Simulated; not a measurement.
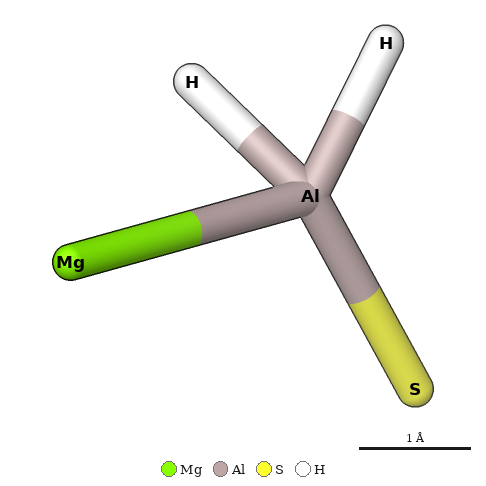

The structure as it stands in the input.

Input file:

```yaml
crystal:
  periodic: [false, false, false]
  atoms:
    - {symbol: Mg, position_ang: [-1.379806, 2.701052, 0.795995]}
    - {symbol: Al, position_ang: [-0.502801, 0.086631, 0.206524]}
    - {symbol: S, position_ang: [1.544153, -0.052517, -0.614298]}
    - {symbol: H, position_ang: [-1.207663, -1.344618, 0.351423]}
    - {symbol: H, position_ang: [-1.212427, -0.008042, 1.547370]}
basis:
  gaussian: {orbitals: def2-SVP}
magnetization: {spin_polarized: true, initial_magnetization: 1}
hamiltonian: {xc: pbe, dispersion: d4}
relax: {f_tol: 0.03, max_steps: 250}
```

It was started with:

```sh
dft run in.yaml --threads 2 --pin off --events-out ev --progress --plain --max-ram 4352MiB
```

Output (its end):

```
mean field -22891.23308399 eV, -841.2372996017 hartree, gradient 1.9e-5 eV, S^2 0.750751; 1 other end points of the search recorded, 0 dependent functions left out
the calculation of the forces begins
reference -22891.23313038 eV, -841.2373013065 hartree; 22, 21 occupied and 42, 43 virtual orbitals, 693 factors
Total energy: -22891.34841326 eV, -841.2415378741 hartree
Atom 0 at    -0.213572     2.421394     0.889454 Å, force     0.000115     0.005564    -0.000338 eV/Å
Atom 1 at    -0.712121    -0.416295     0.361734 Å, force    -0.007456    -0.015839     0.001822 eV/Å
Atom 2 at     0.822926     0.777052    -0.558799 Å, force     0.006432     0.003995    -0.002928 eV/Å
Atom 3 at    -1.103891    -1.948802     0.189338 Å, force    -0.000307     0.013424     0.002983 eV/Å
Atom 4 at    -1.551886     0.549156     1.405287 Å, force     0.001216    -0.007143    -0.001539 eV/Å
Dipole moment:    -0.257542     0.152312     0.272598 e Å
```

The calculation behind this (5 atoms in its input) took 33 s on 2 threads of Arm Neoverse V1. The host was shared, and the program was a development build.
